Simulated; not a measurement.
C₂FOS (SMILES [O-]C(F)=C=S) (charge −1)

| atom | x (Å) | y (Å) | z (Å) |
| --- | --- | --- | --- |
| C | 0.2215 | 0.2278 | -0.4257 |
| C | -0.2603 | 0.0124 | 0.8623 |
| F | -0.8942 | 0.6078 | -1.3157 |
| O | 1.3580 | 0.3424 | -0.8883 |
| S | -0.6973 | -1.2454 | 1.8291 |

Geometry: BLYP-D3(BJ)/def2-SVPD.

Method: isolated molecule in a Gaussian basis; Kohn-Sham density functional theory, functional PBE0.

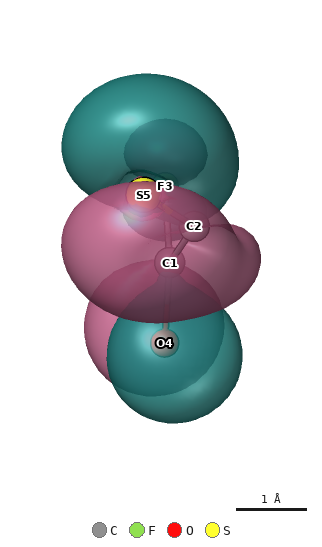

Figure 1. The HOMO−1 at ±0.08 Å⁻³ᐟ² (teal and pink are the two phases), seen at an oblique angle.

What is the character of this orbital?

Answer. Its weight (Hirshfeld) is mainly on S5 (about 40 %), O4 (about 35 %) and C2 (about 15 %); largely a combination of lone pairs on S5 and O4. Its energy is −3.58 eV.

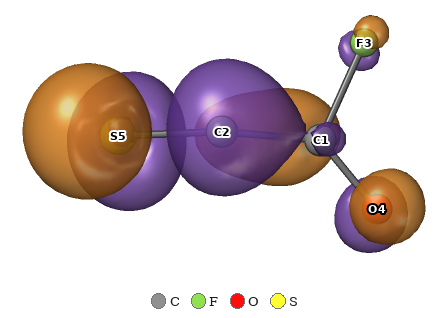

Figure 2. The HOMO at ±0.15 Å⁻³ᐟ² (orange and purple are the two phases), seen across its widest extent.

What is the character of this orbital?

Answer. It lies mainly on S5 (about 45 %), C2 (about 30 %), C1 (about 10 %) and O4 (about 10 %); π-antibonding (π*) across S5–C2. Its energy is −0.49 eV.

The run behind this (5 atoms in its input) took 6.3 s of wall time on 2 threads of Intel Xeon at 2.7 GHz. Command: `dft run input.yaml --threads 2 --pin off --max-ram 4350MiB --events-out events.jsonl --progress --plain --runs-dir runs`. The host was shared with other jobs. The program was a development build.
